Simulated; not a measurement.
## Single-point calculation, with input and output: YTlO₂

YTlO₂ (P4/mmm, 4 atoms in the cell), computed with DFT, r2SCAN, plane waves, PAW, no spin polarisation.

The structure was built on a prototype by a generator; it need not be a known phase. The geometry comes from this level: r2SCAN. It belongs to a series of runs on one base structure; here: drawn settings.

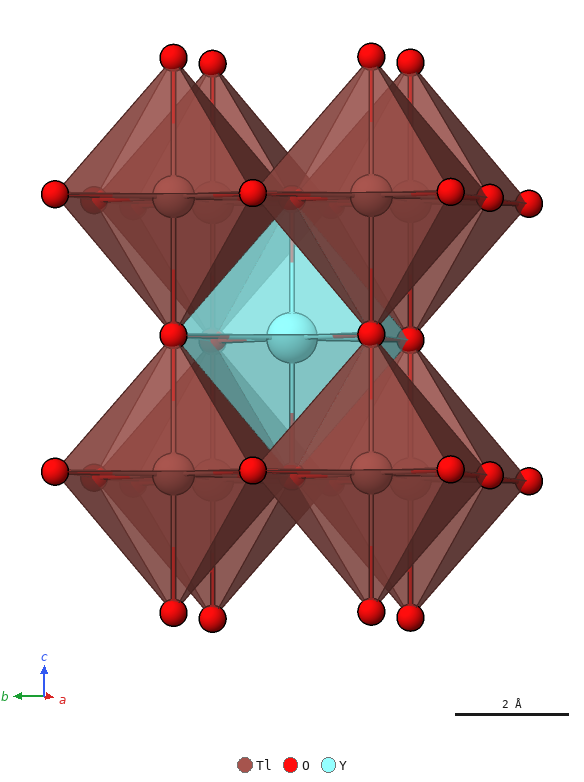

Figure 1. The input geometry (polyhedral view of the cell of the calculation, seen at an oblique angle; polyhedra are completed across the faces of the cell). An atom can appear more than once, as a periodic image.

**Input file**
```yaml
crystal:
  lattice:
    - [3.5915585464, 0.0, 0.0]
    - [0.0, 3.5915585464, 0.0]
    - [0.0, 0.0, 4.943935016]
  atoms:
    - { symbol: Tl, position: [0.0, 0.0, 0.0] }
    - { symbol: O, position: [0.0, 0.0, 0.5] }
    - { symbol: "Y", position: [0.5, 0.5, 0.5] }
    - { symbol: O, position: [0.5, 0.5, 0.0] }
kpoints:
  mp_grid: { grid: [6, 6, 6] }
hamiltonian:
  xc: r2scan
scf:
  occupations: { method: fermi_dirac, width: 0.02 }
output:
  optics:
    e_range: [0, 30]
    de: 0.2
    sigma: 0.05
    scissors: 0
    scheme: gaussian
    drude_damping: 0.02
    bands: scf
```

Launch command:
```bash
dft run input.yaml --threads 4 --pin off --max-ram 3686MiB --backend cpu --events-out ev --progress --plain --runs-dir out
```

**The program's output**
```
Engine: dft, aarch64-unknown-linux-gnu
Pseudopotentials: kind: paw
Pseudopotential: Tl, paw, valence charge 13, recommended cutoff 500 eV (meta_gga), Tl.paw
Pseudopotential: O, paw, valence charge 6, recommended cutoff 500 eV (meta_gga), O.paw
Pseudopotential: Y, paw, valence charge 11, recommended cutoff 500 eV (meta_gga), Y.paw
Functional definition: r2SCAN
  parameter k0 = 0.174
  parameter k1 = 0.065
  parameter a1 = 4.9479
  exchange = r2scan_x(k0 = k0, k1 = k1, a1 = a1)
  correlation = r2scan_c
Crystal: 4 atoms, lattice volume = 63.773 Å³
Basis set: ecut = 500 eV, 1635 PW (Γ), exchange–correlation on 108×108×160 points (64 copies of the dense FFT grid, shifted against one another)
Bands: 22, of which v1, the nominal top of the filled ones, is band 18 counted from 1 (17 counted from 0)
Symmetry: 16 space group operations
Space group: P4/mmm (ITA 123), of the structure as read, at distance tolerance 4.0e-5 Å
k-points: 40 of 216
Non-local potential: Tl, projectors of the file, l = 0: 2, l = 1: 2, l = 2: 2, l = 3: 1
Non-local potential: O, projectors of the file, l = 0: 2, l = 1: 2, l = 2: 1
Non-local potential: Y, projectors of the file, l = 0: 3, l = 1: 2, l = 2: 2, l = 3: 1
PAW form: soft (Blöchl's): semilocal exchange-correlation on the pseudo side does not see the compensation charge
PAW frozen core: Tl, regenerated for the run's functional (the file was generated under x = pbe(κ = 0.804, μ = 0.2195149727645171), c = pbe(β = 0.06672455060314922))
PAW frozen core: O, regenerated for the run's functional (the file was generated under x = pbe(κ = 0.804, μ = 0.2195149727645171), c = pbe(β = 0.06672455060314922))
PAW frozen core: Y, regenerated for the run's functional (the file was generated under x = pbe(κ = 0.804, μ = 0.2195149727645171), c = pbe(β = 0.06672455060314922))
PAW one-centre angular grid: Tl, 590 points (default); XC on 160 Gauss nodes
PAW one-centre angular grid: O, 302 points (default); XC on 160 Gauss nodes
PAW one-centre angular grid: Y, 590 points (default); XC on 160 Gauss nodes
Initial density: superposition of atomic densities (neutral atoms: chi_scale 0, normalization atom), corrected by the library's trained network
Initial wavefunctions: pseudopotential atomic-orbital guess
Functional: x = r2scan, c = r2scan; τ floored in thin density (d = 2e-4 eV/Å³)
SCF iter   1: F=—  HF=-16457.917141 eV  |F-HF|=—  |Δ(HF+E_count)|=         —  Δρ=1.82e-2  dr2=3.93e-1  dr2_τ=1.23e-1  ethr=1.77e-3  ⟨swp⟩=6.0  Hψ=3782  notcnv=0
preconditioner: auto → Kerker (q_TF=auto, 2.480 Å⁻¹)  [metal: Δε(μ)=0.017 eV  Ē_g=14.596 eV  σ=0.020 eV  W_gap=0.20  n_scr=18 (ndim 8)  ℏωp=27.1 eV  f_vac=0.000  D(μ)=3.54/eV (n_scr^D=36)]
SCF iter   2: F=—  HF=-16457.939096 eV  |F-HF|=—  |Δ(HF+E_count)|=   2.20e-2  Δρ=8.65e-3  dr2=2.78e-2  dr2_τ=1.37e-2  ethr=1.09e-3  ⟨swp⟩=2.5  Hψ=1626  notcnv=0  defer=1
preconditioner: auto → Resta (q_TF=auto, 2.480 Å⁻¹)  ε∞=4.5  [insulator: Δε(μ)=0.222 eV  Ē_g=14.399 eV  σ=0.020 eV  W_gap=0.59  n_scr=18 (ndim 8)  ℏωp=27.1 eV  f_vac=0.000  D(μ)=1.97/eV (n_scr^D=14)  ε∞_Penn≈4.5]
SCF iter   3: F=—  HF=-16457.939065 eV  |F-HF|=—  |Δ(HF+E_count)|=   3.14e-5  Δρ=3.38e-3  dr2=7.02e-3  dr2_τ=5.88e-4  ethr=7.73e-5  ⟨swp⟩=2.0  Hψ=1559  notcnv=0  defer=1
SCF iter   4: F=—  HF=-16457.938524 eV  |F-HF|=—  |Δ(HF+E_count)|=   5.40e-4  Δρ=1.24e-3  dr2=8.35e-4  dr2_τ=9.23e-5  ethr=1.95e-5  ⟨swp⟩=2.0  Hψ=1189  notcnv=0  defer=1
SCF iter   5: F=—  HF=-16457.938634 eV  |F-HF|=—  |Δ(HF+E_count)|=   1.10e-4  Δρ=5.95e-4  dr2=2.09e-4  dr2_τ=3.26e-5  ethr=2.32e-6  ⟨swp⟩=2.4  Hψ=1497  notcnv=0  defer=1
SCF iter   6: F=—  HF=-16457.938617 eV  |F-HF|=—  |Δ(HF+E_count)|=   1.62e-5  Δρ=2.04e-4  dr2=1.48e-5  dr2_τ=1.91e-6  ethr=5.80e-7  ⟨swp⟩=2.0  Hψ=1316  notcnv=0  defer=1
SCF iter   7: F=—  HF=-16457.938621 eV  |F-HF|=—  |Δ(HF+E_count)|=   3.19e-6  Δρ=3.14e-5  dr2=5.31e-7  dr2_τ=4.20e-8  ethr=4.10e-8  ⟨swp⟩=2.8  Hψ=1588  notcnv=0  defer=1
SCF iter   8: F=—  HF=-16457.938623 eV  |F-HF|=—  |Δ(HF+E_count)|=   2.43e-6  Δρ=6.25e-6  dr2=3.55e-8  dr2_τ=2.19e-9  ethr=1.47e-9  ⟨swp⟩=2.2  Hψ=1297  notcnv=0  defer=1
SCF iter   9: F=—  HF=-16457.938623 eV  |F-HF|=—  |Δ(HF+E_count)|=   6.85e-9  Δρ=1.39e-6  dr2=3.41e-9  dr2_τ=1.11e-10  ethr=9.86e-11  ⟨swp⟩=2.1  Hψ=1325  notcnv=0  defer=1
SCF iter  10: F=—  HF=-16457.938623 eV  |F-HF|=—  |Δ(HF+E_count)|=  7.28e-10  Δρ=4.40e-7  dr2=2.33e-10  dr2_τ=8.39e-12  ethr=9.48e-12  ⟨swp⟩=2.2  Hψ=1191  notcnv=0  defer=1
SCF iter  11: F=-16457.938623 eV  HF=-16457.938623 eV  |F-HF|=1.09e-11  |Δ(HF+E_count)|=  2.55e-11  Δρ=9.60e-8  dr2=3.26e-12  dr2_τ=6.13e-13  ethr=1.00e-12  ⟨swp⟩=2.0  Hψ=2643  notcnv=0
the search or the solves at the SCF's close seem to have found levels that the self-consistency loop had missed (the run counts 1). By its estimate they hold under 1e-12 electrons; where the run keeps them, the occupations were computed again with them
SCF 1 converged in 11 iterations: F = -16457.938623 eV  dr2 = 3.26e-12
  greatest PAW one-centre occupation: 0.996 electrons in one spin orbital (limit 2), on the Y atom at site 2 (counted from 0), in its partial waves of l = 0
```

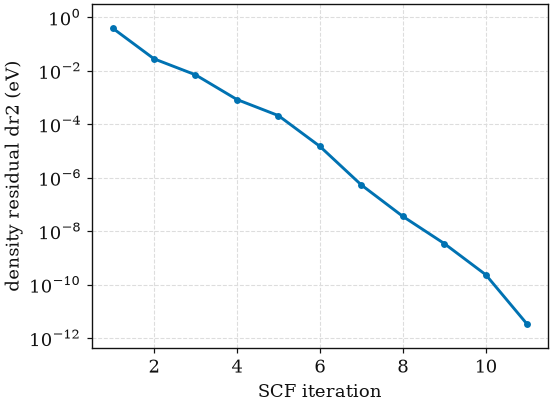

Figure 2. Convergence of the self-consistent field: density residual dr2 against the SCF iteration. The residual falls at every step.

```
Optics k sum: 0 of 40 k-points
Optics k sum: 2 of 40 k-points
Optics k sum: 4 of 40 k-points
Optics k sum: 6 of 40 k-points
Optics k sum: 8 of 40 k-points
Optics k sum: 10 of 40 k-points
Optics k sum: 12 of 40 k-points
Optics k sum: 14 of 40 k-points
Optics k sum: 16 of 40 k-points
Optics k sum: 18 of 40 k-points
Optics k sum: 20 of 40 k-points
Optics k sum: 22 of 40 k-points
Optics k sum: 24 of 40 k-points
Optics k sum: 26 of 40 k-points
Optics k sum: 28 of 40 k-points
Optics k sum: 30 of 40 k-points
Optics k sum: 32 of 40 k-points
Optics k sum: 34 of 40 k-points
Optics k sum: 36 of 40 k-points
Optics k sum: 38 of 40 k-points
Optics k sum: 40 of 40 k-points
Optics k sum: 0 of 40 k-points
Optics k sum: 2 of 40 k-points
Optics k sum: 4 of 40 k-points
Optics k sum: 6 of 40 k-points
Optics k sum: 8 of 40 k-points
Optics k sum: 10 of 40 k-points
Optics k sum: 12 of 40 k-points
Optics k sum: 14 of 40 k-points
Optics k sum: 16 of 40 k-points
Optics k sum: 18 of 40 k-points
Optics k sum: 20 of 40 k-points
Optics k sum: 22 of 40 k-points
Optics k sum: 24 of 40 k-points
Optics k sum: 26 of 40 k-points
Optics k sum: 28 of 40 k-points
Optics k sum: 30 of 40 k-points
Optics k sum: 32 of 40 k-points
Optics k sum: 34 of 40 k-points
Optics k sum: 36 of 40 k-points
Optics k sum: 38 of 40 k-points
Optics k sum: 40 of 40 k-points
Optics k sum: 0 of 40 k-points
Optics k sum: 2 of 40 k-points
Optics k sum: 4 of 40 k-points
Optics k sum: 6 of 40 k-points
Optics k sum: 8 of 40 k-points
Optics k sum: 10 of 40 k-points
Optics k sum: 12 of 40 k-points
Optics k sum: 14 of 40 k-points
Optics k sum: 16 of 40 k-points
Optics k sum: 18 of 40 k-points
Optics k sum: 20 of 40 k-points
Optics k sum: 22 of 40 k-points
Optics k sum: 24 of 40 k-points
Optics k sum: 26 of 40 k-points
Optics k sum: 28 of 40 k-points
Optics k sum: 30 of 40 k-points
Optics k sum: 32 of 40 k-points
Optics k sum: 34 of 40 k-points
Optics k sum: 36 of 40 k-points
Optics k sum: 38 of 40 k-points
Optics k sum: 40 of 40 k-points
Optics k sum: 0 of 40 k-points
Optics k sum: 2 of 40 k-points
Optics k sum: 4 of 40 k-points
Optics k sum: 6 of 40 k-points
Optics k sum: 8 of 40 k-points
Optics k sum: 10 of 40 k-points
Optics k sum: 12 of 40 k-points
Optics k sum: 14 of 40 k-points
Optics k sum: 16 of 40 k-points
Optics k sum: 18 of 40 k-points
Optics k sum: 20 of 40 k-points
Optics k sum: 22 of 40 k-points
Optics k sum: 24 of 40 k-points
Optics k sum: 26 of 40 k-points
Optics k sum: 28 of 40 k-points
Optics k sum: 30 of 40 k-points
Optics k sum: 32 of 40 k-points
Optics k sum: 34 of 40 k-points
Optics k sum: 36 of 40 k-points
Optics k sum: 38 of 40 k-points
Optics k sum: 40 of 40 k-points
Optics k sum: 0 of 40 k-points
Optics k sum: 2 of 40 k-points
Optics k sum: 4 of 40 k-points
Optics k sum: 6 of 40 k-points
Optics k sum: 8 of 40 k-points
Optics k sum: 10 of 40 k-points
Optics k sum: 12 of 40 k-points
Optics k sum: 14 of 40 k-points
Optics k sum: 16 of 40 k-points
Optics k sum: 18 of 40 k-points
Optics k sum: 20 of 40 k-points
Optics k sum: 22 of 40 k-points
Optics k sum: 24 of 40 k-points
Optics k sum: 26 of 40 k-points
Optics k sum: 28 of 40 k-points
Optics k sum: 30 of 40 k-points
Optics k sum: 32 of 40 k-points
Optics k sum: 34 of 40 k-points
Optics k sum: 36 of 40 k-points
Optics k sum: 38 of 40 k-points
Optics k sum: 40 of 40 k-points
SCF converged after 11 iterations
Free energy (F): -16457.938623 eV
Harris-Foulkes:  -16457.938623 eV  (|F-HF|=1.09e-11)
Internal energy: -16457.936950 eV  (E = F + TS)
E sigma→0 (E₀):  -16457.937786 eV
Entropy (-TS):   -0.001673 eV (-0.418 meV/atom)
Fermi energy:    12.318571 eV
--- Per-component energies (eV) ---
  E_band       = -59.647184
  E_kinetic    = 990.699168
  E_local      = -1860.428348  (includes V_loc(G=0)·N_el)
  E_nonlocal   = 462.491779
  E_hartree    = 652.102875
  E_xc         = -535.911187
  E_vxc        = -593.269431  (∫ρ·V_xc dr)
  E_paw        = -13352.001545  (= ΣΔE_a)
  E_vpaw       = -401.143118  (= ΣTr[D̂ρ^β])
  E_aug_tail   = 0.002002  (compensation charges beyond the density's cutoff)
  E_vtau       = 37.795050  (kinetic-family band-sum trace: ∫τ·v_τ [+ j·A + Jᵃ·Aᵃ] dr)
  E_ewald      = -2815.713620
  E_core_change = 0.821926  (= ΣΔE_core)
  E_smearing   = -0.001673  (= −TS)
  E_closure    = 0.000000  (closes the sum)
  Σ components = -16457.938623   (vs F -16457.938623, Δ=0.00e0)
--- Band table (eV; the first three rows and the last of 40) ---
  k-point 0: bands = ["-33.3283", "-12.6195", "-12.5025", "-12.5025", "-8.3331", "-7.4590", "0.4045", "0.6645", "0.6645", "0.8622", "0.9862", "6.1916", "6.9126", "7.5091", "7.5091", "8.4019", "8.4019", "8.4852", "11.5750", "14.5114", "14.9053", "14.9053"]
  k-point 1: bands = ["-33.3282", "-12.6555", "-12.5023", "-12.5023", "-8.3007", "-7.3761", "0.4057", "0.6597", "0.6597", "0.8454", "0.8625", "5.6388", "7.2348", "7.5564", "7.5564", "8.3296", "8.3296", "8.8012", "11.5687", "14.2909", "15.0308", "15.0308"]
  k-point 2: bands = ["-33.3278", "-12.7249", "-12.5020", "-12.5020", "-8.2373", "-7.2073", "0.4080", "0.5698", "0.6503", "0.6503", "0.8631", "5.1972", "6.8565", "7.6746", "7.6746", "8.1656", "8.1656", "10.0389", "11.5561", "13.6267", "15.2765", "15.2765"]
  k-point 39: bands = ["-33.2824", "-12.7686", "-12.7686", "-12.6813", "-8.1392", "-6.9433", "0.4552", "0.4969", "0.4969", "0.9927", "1.1711", "5.9527", "6.5421", "6.5421", "7.1754", "7.3107", "7.3107", "11.7039", "13.7734", "13.7734", "14.9709", "16.8626"]
```

**File optics_head.txt**
```
# E[eV]	eps2_interband_xx	eps2_interband_yy	eps2_interband_zz	eps2_interband_xy	eps2_interband_xz	eps2_interband_yz	eps1_interband_xx	eps1_interband_yy	eps1_interband_zz	eps1_interband_xy	eps1_interband_xz	eps1_interband_yz	eps2_xx	eps2_yy	eps2_zz	eps2_xy	eps2_xz	eps2_yz	eps1_xx	eps1_yy	eps1_zz	eps1
# format = dft-optics/6
# intraband_term = drude
# n_periodic_directions = 3
# eps1_interband_at_0(xx yy zz xy xz yz) = 4.569141 4.569141 6.601069 0.000000 0.000000 0.000000
# k_sum = mesh_cells
# eps2_relative_error = 0.0044
# drude_weight_relative_error = 0.1076
# eps1_interband_at_0_relative_error = 0.0060
# f_sum_interband_n_eff(xx yy zz) = 7.226729 7.226729 7.854999
# f_sum_interband_n_eff_momentum_only(xx yy zz) = 7.014990 7.014990 7.469257
# fermi_ev = 12.381989
# fermi_mp_grid = 6 6 6
# fermi_mp_shift = 0 0 0
# occupation_method = fermi_dirac
# smearing_width_ev = 2e-2
# drude_damping_ev = 2e-2
# drude_plasma_energy_squared_ev2(xx yy zz xy xz yz) = 17.771503 17.771503 9.867548 0.000000 0.000000 0.000000
# drude_plasma_energy_ev(xx yy zz) = 4.215626 4.215626 3.141265
# f_sum_intraband_n_eff(xx yy zz) = 0.821955 0.821955 0.456387
# unresolved_interband_energy_squared_ev2(xx yy zz xy xz yz) = 0.000000 0.000000 0.000000 0.000000 0.000000 0.000000
# f_sum_unresolved_interband_n_eff(xx yy zz) = 0.000000 0.000000 0.000000
# f_sum_n_eff(xx yy zz) = 8.048684 8.048684 8.311386 of n_electrons = 36.000000
# loss_f_sum_n_eff(xx yy zz) = 8.048295 8.048295 8.311219
# perfect_screening_sum(xx yy zz) = 0.999999 0.999999 1.000000
# perfect_screening_sum_on_rows(xx yy zz) = 1.015597 1.015597 0.937280
# perfect_screening_limit(xx yy zz) = 1.000000 1.000000 1.000000
# the maxima of the summed bands' own loss function (the loss_summed_bands columns) are measured between the rows too: peak_sampling_summed_bands says what part of their heights the rows count for, and missed_extrema_summed_bands lists those of which they count for under four fifths, the half width
# peak_sampling_summed_bands_xx(least_part_sampled least_sampled_at_ev n_extrema n_missed) = 8.360113e-1 21.28688155558621 42 0
# peak_sampling_summed_bands_yy(least_part_sampled least_sampled_at_ev n_extrema n_missed) = 8.360113e-1 21.286881555586216 42 0
# peak_sampling_summed_bands_zz(least_part_sampled least_sampled_at_ev n_extrema n_missed) = 1.311553e-2 1.1067640906729168 35 2
# missed_extrema_summed_bands_zz_0(kind at_ev height curvature_half_width_ev lorentzian_area_ev part_sampled) = finite 1.1067640906729168 4.927479e0 1.074838e-2 1.663863e-1 1.311553e-2
# missed_extrema_summed_bands_zz_1(kind at_ev height curvature_half_width_ev lorentzian_area_ev part_sampled) = finite 29.056457795855035 3.076729e1 3.712382e-2 3.588325e0 3.018573e-1
# n_bands = 22
# the loss_summed_bands columns' heights are not shown to be converged in n_bands (the SCF's count)
# valid_up_to_ev = 2.072726
# loss_band_truncation_warned_of = loss_summed_bands_xx loss_summed_bands_yy loss_summed_bands_zz
# evaluated_top_ev = 50.600000
# all_electron_strengths = true
```

**Results in brief**

- outcome: converged
- space group (tolerance 0.01 Å): P4/mmm (123)
- electrons treated: 36
- free energy: −16457.9386 eV
- Fermi energy: 12.319 eV
- band gap: none (metallic)
- hardware: 4 threads of Arm Neoverse V1, 24 GiB of memory available, shared host
- wall time: 50 s (CPU time 3.1 min)
- peak memory: 0.9 GiB

**Remarks**

Settings chosen away from the usual ones: drawn settings. Warnings of the run: the optical spectrum is taken on partly filled bands. Spin–orbit coupling is left out, which matters for Tl.
